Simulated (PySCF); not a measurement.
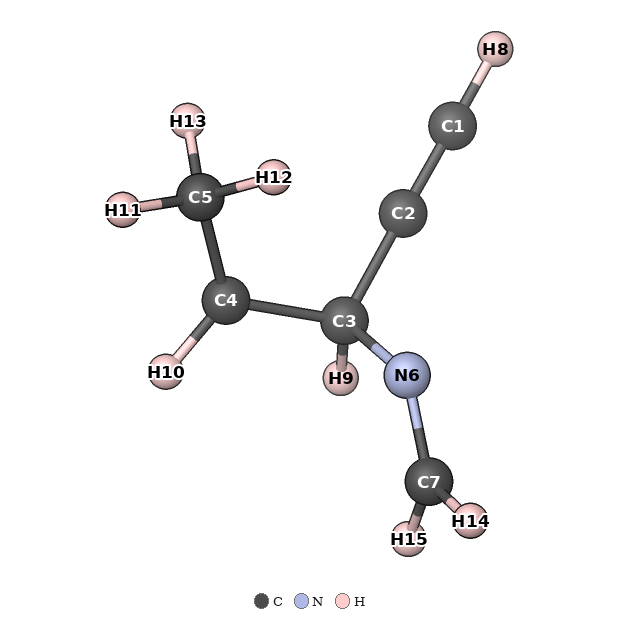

Charge 0, doublet. The computed structure is the end point of a GFN2-xTB optimisation. No frequency run is at hand to confirm it as a minimum. Level of theory: UKS B3LYP, pcH-1 on C H N, non-relativistic (PySCF 2.14.0). Fermi-contact and spin-dipolar terms alone, no spin-orbit part.

Which nucleus has the largest dipolar (anisotropic) hyperfine coupling?

13C at C4: principal values −80.9, −80.2, 161.1 MHz.

List the isotropic and dipolar parts for the nuclei with the largest dipolar parts, one of each equivalent set.

```tsv
atom	isotope	a_iso (MHz)	dipolar part (MHz)
C4	13C	99.0	−80.9, −80.2, 161.1
H10	1H	−61.6	−38.4, −0.6, 39.0
C7	13C	4.3	−5.9, −4.4, 10.3
H9	1H	22.7	−5.9, −3.8, 9.7
H13	1H	138.0	−5.7, −4.0, 9.6
H11	1H	10.0	−4.7, −3.7, 8.5
H12	1H	89.6	−5.0, −3.4, 8.4
N6	14N	22.5	−4.2, −1.1, 5.3
```

Run time: the PySCF run behind this (15 atoms in its input) needed 46 s (wall time) on one thread of Arm Neoverse V2, with a peak memory of 0.94 GiB. The host was shared, so the time is rough.
